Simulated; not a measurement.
# Single-point calculation of TlCrO₂ (part 1 of 2)

System: TlCrO₂ (R-3m, 8 atoms in the cell).
Method: DFT PBE+U, scalar-relativistic, plane waves, PAW, Ueff = 1 eV on Cr atom 2 d; Ueff = 1 eV on Cr atom 6 d, spin-polarised.

The structure was built on a prototype by a generator; it need not be a known phase. It belongs to a series of runs on one base structure; here: random orbitals: harmonics, high filling. Figures and captions count atoms from 1; the log counts them from 0 in places.

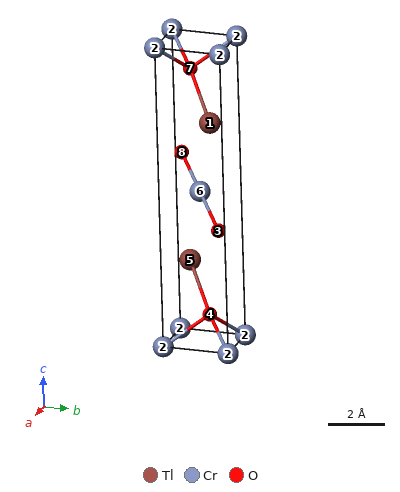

Fig. 1: The structure as given in the input (ball-and-stick view of the reduced cell, seen slightly off an axis; atoms are numbered from 1 in the order of the input). An atom can appear more than once, as a periodic image. Near neighbours in the periodic cell (some may lie outside the picture): Tl has 6 O at 2.50 Å; Cr has 6 O at 2.15 Å; O has 3 Cr at 2.15 Å and 3 Tl at 2.50 Å.

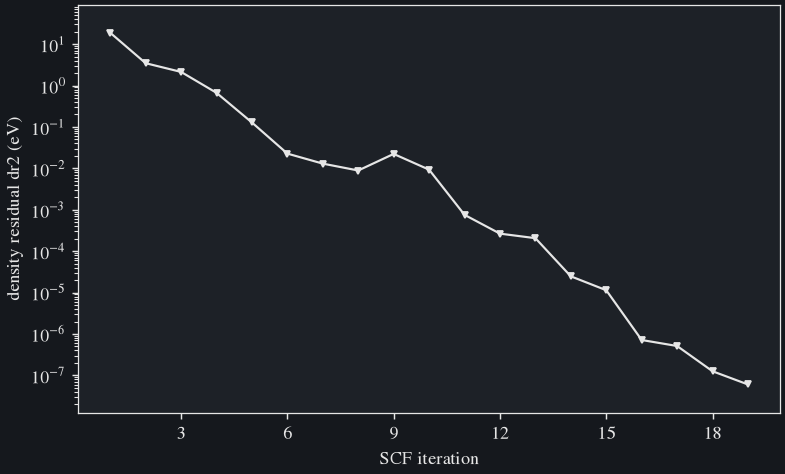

Fig. 2: Convergence of the self-consistent field: density residual dr2 against the SCF iteration. The residual comes down, with one marked jump up, by a factor of about 2.5, at step 9.

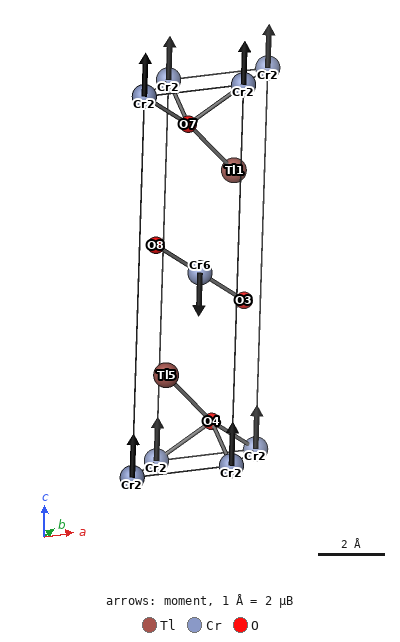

Fig. 3: Magnetic moments of the sites as black arrows (ball-and-stick view of the reduced cell, seen slightly off an axis; atoms are numbered from 1 in the order of the input); small moments hardly show. The run is collinear, so the axis drawn is arbitrary. Site moments: Cr2 (2.69 μB); Cr6 (−2.69 μB). They are counted near the atoms and needn't add up to the moment of the cell.

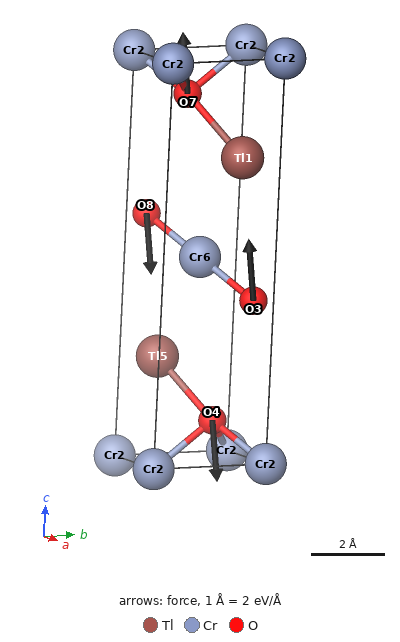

Fig. 4: Forces on the atoms as black arrows (ball-and-stick view of the reduced cell, seen slightly off an axis; atoms are numbered from 1 in the order of the input). The largest act on all 4 O atoms (3.47 eV/Å). The geometry is not a stationary point of this energy.

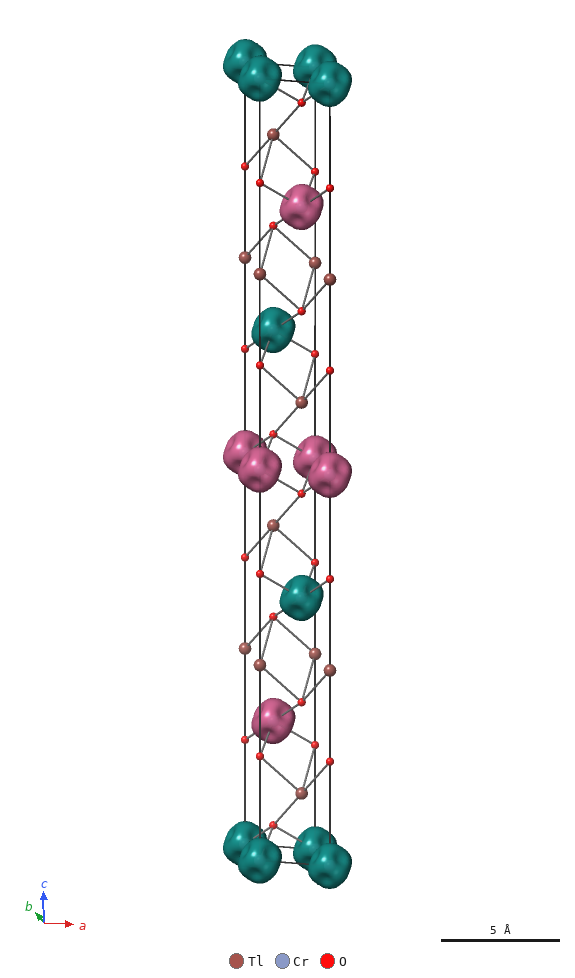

Fig. 5: Isosurfaces of the spin density (up minus down) at +0.2 (teal) and −0.2 e/Å³ (pink), seen slightly off an axis. Sticks mark near contacts. The outline is the cell set on symmetry axes of the magnetic structure. The cell of the calculation (8 atoms) carries 0.0 μB net. In a PAW calculation such maps are meaningful between the atoms, not at the nuclei.

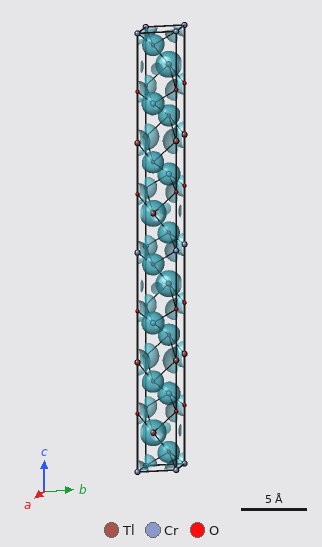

Fig. 6: Isosurface of the valence charge density (pseudo) at 0.6 e/Å³ (cyan), seen slightly off an axis. Sticks mark near contacts. The outline is the cell set on symmetry axes of the magnetic structure. At this value the density breaks into separate islands; it holds about 80 % of the electrons treated as valence (semicore included). It is pinched off along the Cr–O (2.15 Å) and Tl–O (2.50 Å) contacts. On the grid the lowest density along these lines, outside the cores, is 0.43 e/Å³ (Cr–O, 2.15 Å) and 0.3 e/Å³ (Tl–O, 2.50 Å).

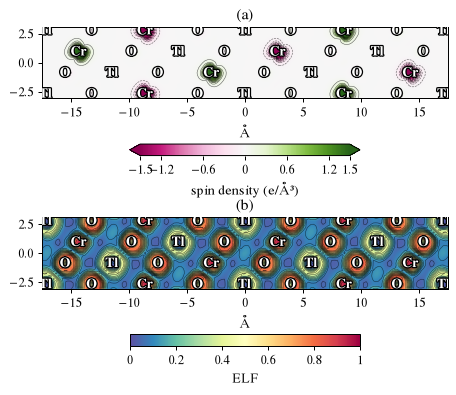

Fig. 7: (a) magnetisation density (up minus down); (b) electron localisation function on the (110) plane of the conventional cell of the magnetic structure. Atoms in the plane: Tl, Cr and O. Cr–O (2.15 Å): the ELF is about 0.20 at the midpoint. The strong features right at Cr lie inside the PAW spheres (semicore, d or f shells) and say nothing about bonding. The cell of the calculation (8 atoms) carries 0.0 μB net.

These pictures come from the run below.

Input file:
```yaml
crystal:
  lattice:
    - [1.57514781, -0.90941202, 11.43677526]
    - [-1.57514781, -0.90941202, 11.43677526]
    - [0.0, -3.63764806, 11.43677526]
  atoms:
    - { symbol: Tl, position: [0.5, 0.5, 0.75] }
    - { symbol: Cr, position: [0.0, 0.0, 0.0], spin: 3.0 }
    - { symbol: O, position: [0.2667, 0.2667, 0.86665] }
    - { symbol: O, position: [0.7333, 0.7333, 0.63335] }
    - { symbol: Tl, position: [0.5, 0.5, 0.25] }
    - { symbol: Cr, position: [0.0, 0.0, 0.5], spin: -3.0 }
    - { symbol: O, position: [0.2667, 0.2667, 0.36665] }
    - { symbol: O, position: [0.7333, 0.7333, 0.13335] }
basis:
  ecutwfc: 420
  ecutrho_ratio: 4
kpoints:
  mp_grid: { grid: [7, 7, 7] }
hamiltonian:
  xc: pbe
  hubbard:
    sites:
      - { site: 1, l: d, u_eff: 1.0, starting_ns: [{ spin: up, occupation_matrix: s1up }, { spin: down, occupation_matrix: s1down }] }
      - { site: 5, l: d, u_eff: 1.0, starting_ns: [{ spin: up, occupation_matrix: s5up }, { spin: down, occupation_matrix: s5down }] }
    occupation_matrices:
      s1up:
        matrix:
          - [0.97, 0.0, 0.0, 0.0, 0.0]
          - [0.0, 0.02, 0.0, 0.0, 0.0]
          - [0.0, 0.0, 0.97, 0.0, 0.0]
          - [0.0, 0.0, 0.0, 0.97, 0.0]
          - [0.0, 0.0, 0.0, 0.0, 0.02]
      s1down:
        matrix:
          - [0.02, 0.0, 0.0, 0.0, 0.0]
          - [0.0, 0.02, 0.0, 0.0, 0.0]
          - [0.0, 0.0, 0.02, 0.0, 0.0]
          - [0.0, 0.0, 0.0, 0.02, 0.0]
          - [0.0, 0.0, 0.0, 0.0, 0.02]
      s5up:
        matrix:
          - [0.02, 0.0, 0.0, 0.0, 0.0]
          - [0.0, 0.02, 0.0, 0.0, 0.0]
          - [0.0, 0.0, 0.02, 0.0, 0.0]
          - [0.0, 0.0, 0.0, 0.02, 0.0]
          - [0.0, 0.0, 0.0, 0.0, 0.02]
      s5down:
        matrix:
          - [0.02, 0.0, 0.0, 0.0, 0.0]
          - [0.0, 0.97, 0.0, 0.0, 0.0]
          - [0.0, 0.0, 0.97, 0.0, 0.0]
          - [0.0, 0.0, 0.0, 0.02, 0.0]
          - [0.0, 0.0, 0.0, 0.0, 0.97]
    ns_hold: { iters: 5 }
scf:
  occupations: { method: gaussian, width: 0.05 }
  lower_state_search: "off"
  max_iter: 150
output:
  forces: true
  stress: true
  eigenvalues: true
  populations: true
  hubbard: { sites: [{ site: 1, l: d }, { site: 5, l: d }] }
  write_density: true
  write_potential: true
  elf: true
  volumetric_format: npy
magnetization:
  spin_polarized: true
```

Launch command:
```bash
dft run input.yaml --threads 4 --pin off --max-ram 6144MiB --backend cpu --events-out ev --progress --plain --runs-dir out
```

Output:
```
Warning: crystal.symmetry: narrowed to the stabiliser of the occupation matrices — unitary ops 12 → 4, anti-unitary 12 → 0; lowered by the specified shells (site 1, l: d), (site 5, l: d); largest admitted image defect 4.4e-16, smallest excluded 7.1e-1 — at a splitting's scale: the group the occupation matrices' own texture admits
basis.fft_grid_basis auto: the FFT boxes are laid along the combinations [[1, -1, 0], [0, 1, 0], [0, -1, 1]] of the cell's own vectors, 3.150, 11.580 and 3.150 Å long. The dense box has 24×80×24 points. Along the cell's own vectors, as sized, it would have 80×80×81, 11.25 times as many. Of the 12 symmetry operations that the crystal satisfies within crystal.symmetry.tolerance (time reversal apart; of a slab, those that keep its plane) the dense box along the cell's own vectors carries 4, and the one as laid loses 2 of those. basis.fft_grid_basis: typed keeps the cell's own vectors: state it where this run's energies or levels are differenced outside the engine with another run's, or held beside a run that keeps those vectors. Those combinations have planes normal to reciprocal vector 3, as the cell's own vectors have. Each planar average written beside output.write_density, output.write_potential has a row for each plane of the box: 24. The volumetric files lie along those combinations, not along the cell's own vectors: a cube or XSF file states them, and fields.json those of NumPy files.
Tl: projections on atomic orbitals take those of the free atom [Xe 4f14] 5d10 6s2 6p1, of charge +0.00 (hamiltonian.pseudopotentials.projection_atoms); the dataset's partial waves leave at most 3.0e-5 of an orbital's norm unspanned inside its sphere
Cr: projections on atomic orbitals take those of the free atom [Ne] 3s2 3p6 3d5 4s1, of charge +0.00 (hamiltonian.pseudopotentials.projection_atoms); the dataset's partial waves leave at most 7.0e-7 of an orbital's norm unspanned inside its sphere
O: projections on atomic orbitals take those of the free atom [He] 2s2 2p4, of charge +0.00 (hamiltonian.pseudopotentials.projection_atoms); the dataset's partial waves leave at most 1.9e-8 of an orbital's norm unspanned inside its sphere
Engine: dft, aarch64-unknown-linux-gnu
Pseudopotentials: kind: paw
Pseudopotential: Tl, paw, valence charge 13, recommended cutoff 420 eV (normal), Tl.paw
Pseudopotential: Cr, paw, valence charge 14, recommended cutoff 420 eV (normal), Cr.paw
Pseudopotential: O, paw, valence charge 6, recommended cutoff 420 eV (normal), O.paw
Functional definition: PBE
  parameter kappa = 0.804
  parameter beta = 0.06672455060314922
  exchange = pbe_x(kappa = kappa, mu = beta*pi^2/3)
  correlation = pbe_c(beta = beta)
Crystal: 8 atoms, lattice volume = 98.296 Å³
Basis set: ecut = 420 eV, 1899 PW (Γ), FFT grids on a1−a2, a2, −a2+a3, exchange–correlation on 48×160×48 points (8 copies of the dense FFT grid, shifted against one another)
Bands: 51, of which v1, the nominal top of the filled ones, is band 39 counted from 1 (38 counted from 0)
Symmetry: 4 space group operations
k-points: 100 of 343
Non-local potential: Tl, projectors of the file, l = 0: 2, l = 1: 2, l = 2: 2, l = 3: 1
Non-local potential: Cr, projectors of the file, l = 0: 3, l = 1: 2, l = 2: 3, l = 3: 1
Non-local potential: O, projectors of the file, l = 0: 2, l = 1: 2, l = 2: 1
PAW form: soft (Blöchl's): semilocal exchange-correlation on the pseudo side does not see the compensation charge
PAW one-centre angular grid: Tl, 590 points (default); XC on 64 Gauss nodes
PAW one-centre angular grid: Cr, 590 points (default); XC on 64 Gauss nodes
PAW one-centre angular grid: O, 110 points (default); XC on 64 Gauss nodes
Initial density: superposition of atomic densities (chi_scale 0.1, normalization cell, long waves kept (reshape's long-wave potential 0.32 eV rms))
Starting moments: Σ|m| = 6 μB on 2 of 8 sites
Initial wavefunctions: pseudopotential atomic-orbital guess
Functional: x = pbe(κ = 0.804, μ = 0.2195149727645171), c = pbe(β = 0.06672455060314922)
```

Timing: the run behind this (8 atoms in its input) took 58 s (wall time) on 4 threads of Arm Neoverse N1, with a peak memory of 1.2 GiB. The host was shared, so the time is rough. The program was a development build.
